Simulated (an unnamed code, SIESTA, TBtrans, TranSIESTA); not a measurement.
# 2 layers of Ca in Na(110), on the host's in-plane sites: electron transport, part 4 of 5

Which level of theory is enough for the transmission of 2 layers of Ca in Na(110), on the host's in-plane sites? The current runs along the third cell vector; the first and last atoms are layers of the leads.

SIESTA 5.4.2, TranSIESTA 5.4.2, TBtrans 5.4.2 and the unnamed code; PBE, numerical atomic orbitals (DZP), PseudoDojo norm-conserving files converted to PSML; other levels are named step by step (the session's first sound run).

So far, transmission at the Fermi level: step 4 (T(E) at 0 V, case PBE, DZP) 0.726; step 5 (the same cell by plane waves, PBE) 0.734; step 7 (T(E) at 0 V, case basis SZ) 0.265; step 9 (transmission at zero bias, case basis TZP, energy shift 0.002 Ry) 0.731; step 11 (transmission at zero bias, case basis TZP) 0.732.

### Step 13. T(E) at 0 V, case periodic cell

This step: PBE, numerical atomic orbitals (DZP), PseudoDojo norm-conserving files converted to PSML; Hamiltonian of the periodic cell between leads' self-energies (TBtrans 5.4.2).

Input file TBT.fdf:

```
TS.Voltage 0 eV
TBT.HS DEV.TSHS
%block TBT.k
  12 0 0 0.0
  0 14 0 0.0
  0 0 1 0.0
%endblock TBT.k
%block TBT.Contour.line
  from -1.02 eV to 1.02 eV
  delta 0.04 eV
  method mid-rule
%endblock TBT.Contour.line
TBT.T.Bulk true
TBT.DOS.Gf true
TBT.T.Eig 0
TBT.Elecs.Eta 0.0001 eV
%include DEV.fdf
```

Command:

```console
$ OMP_NUM_THREADS=1 mpirun -n 4 tbtrans TBT.fdf > periodic.tbt0.out
```

The program printed:

```text
[set-up: chosen lines alone; mixer, timer, moment and ruler lines and repeats of a warning are left out throughout]
                           *  WELCOME TO TBtrans  *
reinit: Reading from file TBT.fdf
reinit: System Label: DEV
tbt: Number of transport k-points = 86
tbt: Electronic temperature (reference)             =  300.0000 K
tbt: No applied bias
tbt:           >> Electrodes <<
tbt: >> Left
tbt:   Chemical shift                               =    0.000000 eV
tbt:   Electronic temperature                       =  300.000000 K
[...]
tbt:   Chemical shift                               =    0.000000 eV
tbt:   Electronic temperature                       =  300.000000 K
tbt:   Electrode self-energy imaginary Eta          =  0.1000E-03 eV
ts:              >> TBtrans contour <<
 Left principal cell is perfect!
 Right principal cell is perfect!
Region (6): [A]-device
  [ 5 -- 10 ]
  [ 1 -- 4 ]
  [ 5 -- 6 ]
  [ 11 -- 14 ]
  [ 9 -- 10 ]
Region (4): [TRI] device region
tbt: Estimated file size of DEV.TBT.nc: 2.165 MB
[...]
Currents (ensure entire Fermi function window):
Left -> Right, V [V] / I [A]:  0.00000     V /  0.00000     A
Left -> Right, V [V] / P [W]:  0.00000     V /  0.00000     W
```

One spin. The transmission by energy, zero at the Fermi level:

| energy (eV) | transmission |
| --- | --- |
| -1.000 | 0.490 |
| -0.800 | 0.548 |
| -0.600 | 0.592 |
| -0.400 | 0.643 |
| -0.200 | 0.679 |
| 0.000 | 0.726 |
| 0.200 | 0.770 |
| 0.400 | 0.782 |
| 0.600 | 0.793 |
| 0.640 | 0.793 |
| 0.800 | 0.770 |
| 1.000 | 0.652 |

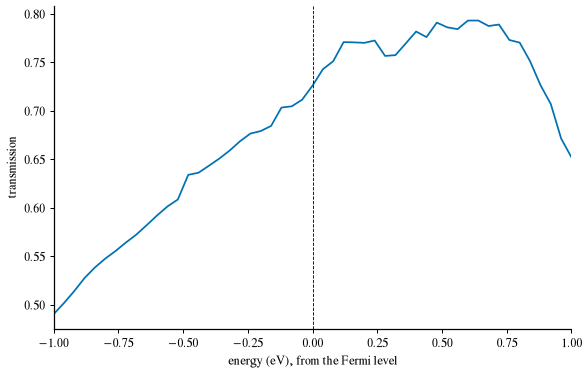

Transmission, plotted against energy.

The conductance is 0.727 G0, within 0.5 % of that of the case PBE, DZP. By hand: Mott's formula S = −(π²k²T/3e) d ln T/dE has the factor 7.33 µV/K × eV at 300 K; T(−0.05 eV) = 0.7099 and T(+0.05 eV) = 0.7451 give a slope of 0.484 per eV and S ≈ -3.55 µV/K, against -3.15 from the full integral. Per area that is a resistance of 0.00221 Ω µm², or 0.345 fΩ m² once the contact resistance of the lead's 0.8617 channels (thermal mean) is taken off.

### Step 14. The ladder of levels

This step: transmission of one junction over levels of basis, functional and code, with cost (SIESTA post-processed).

The levels are set side by side. They share one geometry, unless a row names other leads, so they differ by the settings that each row names.

Times from shared hosts. Ladder, by row:

| level | program | T at E_F, sum over listed spins | conductance (G0) | r.m.s. of T(E) from the first row | core-minutes, all zero-bias steps |
| --- | --- | --- | --- | --- | --- |
| plane waves | unnamed code | 0.7342 | - | 0 | 13.27 |
| PBE, DZP | TBtrans | 0.7265 | 0.7275 | 0.05751 | - |
| basis SZ | TBtrans | 0.2649 | 0.2648 | 0.4289 | - |
| basis TZP, energy shift 0.002 Ry | TBtrans | 0.7312 | 0.7342 | 0.06337 | - |
| basis TZP | TBtrans | 0.7323 | 0.7344 | 0.06581 | - |
| periodic cell | TBtrans | 0.7261 | 0.7273 | 0.05688 | - |

1e-10 stands for smaller values and for energies where a level's lead has no channel. Table of transmission by energy, zero at the Fermi level:

| energy (eV) | plane waves | PBE, DZP | basis SZ | basis TZP, energy shift 0.002 Ry | basis TZP | periodic cell |
| --- | --- | --- | --- | --- | --- | --- |
| -1.000 | 0.529 | 0.491 | 0.273 | 0.495 | 0.492 | 0.490 |
| -0.800 | 0.588 | 0.548 | 0.280 | 0.552 | 0.551 | 0.548 |
| -0.600 | 0.634 | 0.593 | 0.284 | 0.597 | 0.596 | 0.592 |
| -0.560 | 0.645 | 0.602 | 0.284 | 0.606 | 0.606 | 0.602 |
| -0.400 | 0.674 | 0.644 | 0.282 | 0.647 | 0.646 | 0.643 |
| -0.200 | 0.719 | 0.679 | 0.275 | 0.685 | 0.684 | 0.679 |
| 0.000 | 0.734 | 0.726 | 0.265 | 0.731 | 0.732 | 0.726 |
| 0.040 | 0.743 | 0.743 | 0.263 | 0.749 | 0.749 | 0.743 |
| 0.200 | 0.691 | 0.771 | 0.252 | 0.778 | 0.780 | 0.770 |
| 0.400 | 0.666 | 0.784 | 0.236 | 0.793 | 0.798 | 0.782 |
| 0.600 | 0.789 | 0.795 | 0.221 | 0.801 | 0.812 | 0.793 |
| 0.640 | 0.788 | 0.795 | 0.218 | 0.803 | 0.814 | 0.793 |
| 0.680 | 0.791 | 0.791 | 0.214 | 0.808 | 0.813 | 0.788 |
| 0.720 | 0.803 | 0.791 | 0.211 | 0.807 | 0.815 | 0.789 |
| 0.800 | 0.749 | 0.773 | 0.205 | 0.784 | 0.800 | 0.770 |
| 1.000 | 0.558 | 0.652 | 0.191 | 0.677 | 0.677 | 0.652 |

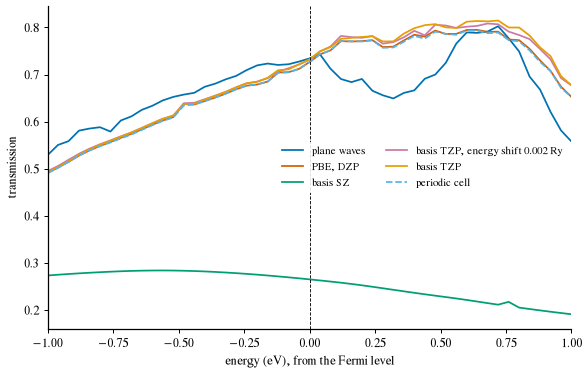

Transmission against energy.

### Step 15. The electrode run with other settings

This step: PBE0 asked for; the program keeps three quarters of PBE exchange and adds no exact exchange, numerical atomic orbitals (DZP), PseudoDojo norm-conserving files converted to PSML; periodic bulk run (SIESTA 5.4.2).

System of this step: principal layer of the lead. The cell holds 4 atoms: 4 Na. Cell: a = 4.200 Å, b = 3.637 Å, c = 11.879 Å, α = 90.0°, β = 90.0°, γ = 54.7°. The structure's axis is c.

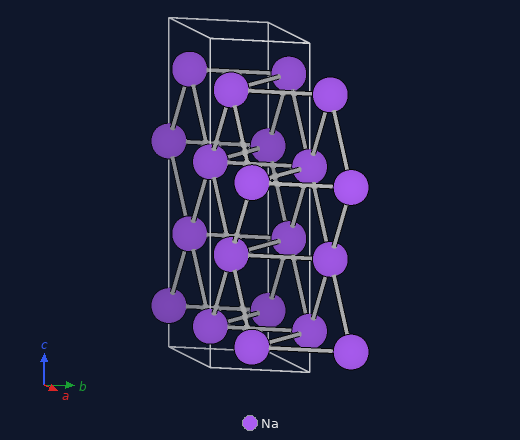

The cell of this step (sodium purple). 2×1×1 cells are drawn. Some periodic images of atoms are drawn too.

Input file ELEC.fdf:

```
SystemLabel ELEC
NumberOfAtoms 4
NumberOfSpecies 2
%block ChemicalSpeciesLabel
  1 11 Na
  2 20 Ca
%endblock ChemicalSpeciesLabel
LatticeConstant 1.0 Ang
%block LatticeVectors
  4.200000 0.000000 0.000000
  2.100000 2.969848 0.000000
  0.000000 0.000000 11.879394
%endblock LatticeVectors
AtomicCoordinatesFormat Ang
%block AtomicCoordinatesAndAtomicSpecies
  0.000000 0.000000 1.484924 1
  2.100000 0.000000 4.454773 1
  0.000000 0.000000 7.424621 1
  2.100000 0.000000 10.394470 1
%endblock AtomicCoordinatesAndAtomicSpecies
XC.Functional GGA
XC.Authors PBE0
PAO.BasisSize DZP
PAO.EnergyShift 0.01 Ry
PAO.SplitNorm 0.15
Mesh.Cutoff 300 Ry
ElectronicTemperature 300 K
Spin non-polarized
MaxSCFIterations 100
SCF.MustConverge true
SCF.DM.Tolerance 0.0001
SCF.H.Tolerance 0.001 eV
SCF.Mixer.Method Pulay
SCF.Mixer.Weight 0.05
SCF.Mixer.History 10
WriteMullikenPop 1
%block kgrid.MonkhorstPack
  6 0 0 0.0
  0 8 0 0.0
  0 0 8 0.0
%endblock kgrid.MonkhorstPack
Diag.ParallelOverK true
TS.HS.Save true
TS.DE.Save true
```

Command:

```console
$ OMP_NUM_THREADS=1 mpirun -n 4 siesta ELEC.fdf > dzp.v0.lead.out
```

The program printed:

```text
[set-up: chosen lines alone; mixer, timer, moment and ruler lines and repeats of a warning are left out throughout]
                           *  WELCOME TO SIESTA  *
reinit: Reading from file ELEC.fdf
reinit: System Label: ELEC
Semicore shell(s) with  8 electrons included in the valence for Na
Semicore shell(s) with  8 electrons included in the valence for Ca
%block PAO.Basis                 # Define Basis set
# WARNING: This information might be incomplete!
Na                    4                    # Species label, number of l-shells
 n=2   0   1                         # n, l, Nzeta
   2.609
   1.000
 n=3   0   2                         # n, l, Nzeta
   8.808      6.635
   1.000      1.000
 n=2   1   1                         # n, l, Nzeta
   3.003
   1.000
 n=3   1   1                         # n, l, Nzeta
   8.808
   1.000
Ca                    4                    # Species label, number of l-shells
 n=3   0   1                         # n, l, Nzeta
   3.189
   1.000
 n=4   0   2                         # n, l, Nzeta
   8.412      6.393
   1.000      1.000
 n=3   1   1                         # n, l, Nzeta
   3.626
   1.000
 n=4   1   1                         # n, l, Nzeta
   8.412
   1.000
%endblock PAO.Basis
siesta: System type = bulk
initatomlists: Number of atoms, orbitals, and projectors:      4    36    32
redata: Spin configuration                          = none
redata: Mesh Cutoff                                 =   300.0000 Ry
redata: Max. number of SCF Iter                     =      100
Total number of electrons:    36.000000
siesta: k-grid: Number of k-points = 223
Attempting to read DM from file... Failed...
InitMesh: MESH = 40 x 36 x 144 = 207360
InitMesh: Mesh cutoff (required, used) =   300.000   330.900 Ry
[...]
iscf     Eharris(eV)        E_KS(eV)     FreeEng(eV)     dDmax    Ef(eV) dHmax(eV)
   scf:    1    -4799.126281    -4796.791710    -4796.796191  0.602471 -1.798440  4.039494
   scf:    2    -4796.901290    -4796.846745    -4796.851225  0.010836 -1.807797  3.768184
   scf:    3    -4797.460230    -4797.189804    -4797.194271  0.127798 -1.926625  0.121107
   scf:    4    -4797.184403    -4797.187243    -4797.191712  0.007547 -1.918753  0.368686
   scf:    5    -4797.192325    -4797.190094    -4797.194561  0.011089 -1.932303  0.005965
mix: Pulay -- inversion failed, > SVD [rank/size] 2 / 4
   scf:    6    -4797.190096    -4797.190095    -4797.194562  0.000174 -1.932122  0.000153
   scf:    7    -4797.190095    -4797.190095    -4797.194562  0.000005 -1.932116  0.000005
SCF Convergence by DM+H criterion
max |DM_out - DM_in|         :     0.0000046557
max |H_out - H_in|      (eV) :     0.0000048568
SCF cycle converged after 7 iterations
[...]
siesta: E_KS(eV) =            -4797.1901
[...]
Max    0.000004    constrained
[...]
siesta: Final energy (eV):
siesta:  Band Struct. =    -946.742734
siesta:       Kinetic =    2991.579579
siesta:       Hartree =    2176.584259
siesta:         Edftu =       0.000000
siesta:       Eso     =       0.000000
siesta:    Ext. field =       0.000000
siesta:         Exch. =    -525.044698
siesta:         Corr. =     -40.196904
siesta:     Bulk bias =       0.000000
siesta:   Exch.-corr. =    -565.241602
siesta:  Ion-electron =   -7558.524605
siesta:       Ion-ion =   -1841.587726
siesta:       Ekinion =       0.000000
siesta: D3 dispersion =       0.000000
siesta:         Total =   -4797.190095
siesta:         Fermi =      -1.932116
[...]
WARNING: BASIS_ENTHALPY and BASIS_HARRIS_ENTHALPY files are deprecated. They will be removed in future releases.
[...]
Mulliken Atomic Populations:
Atom #   charge [q] valence [e]  Species
     1    -0.000000    9.000000  Na
     2     0.000000    9.000000  Na
     3    -0.000000    9.000000  Na
     4     0.000000    9.000000  Na
--------------------
 Total     0.000000
[...]
Job completed
Job completed
```

The run finished. A setting was moved off its sound value on purpose, so it serves as a test and not as the result.

The fault put into the input: a hybrid functional that the program lacks (xc = "PBE0").

The program accepts the name PBE0 as a GGA: it keeps three quarters of PBE's exchange and adds no exact exchange, so the exchange is simply too weak. A semilocal functional has to be chosen.

(Continued in part 5 of 5.)

[Logs are printed without paths, hosts, clocks, repeated set-up lines and the standing remarks that a program may print on its own settings, such as how far it seeks lower states.]

[Hosts, paths, dates, database ids (printed as entryN), source tags and the programs' standing remarks are cut or masked in the printed files.]

[The hand estimate by Mott's formula is printed only where it lies within 25 % of the full integral.]
